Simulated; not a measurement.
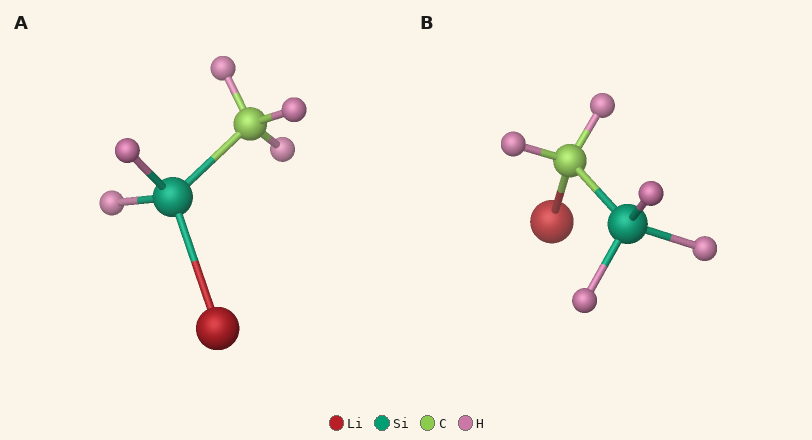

2 stationary structures of one formula. Geometries: PBE0-D4/def2-TZVP. Electronic energies: RHF-CCSD(T) (frozen core)/def2-TZVPP, without zero-point energy. No frequency run is at hand to confirm each as a minimum. Each is one conformer, not always the lowest.

Which is lowest in energy, and by how much?

A is lowest (Cs); B lies 17.3 kJ/mol above it (Cs).

Cost: two timed runs behind this (CCSD(T)/def2-TZVPP; inputs of 8 atoms) took 12 s of wall time each, on 2 threads of Arm Neoverse V2. The hosts were shared, so the times are rough. The program was a development build.
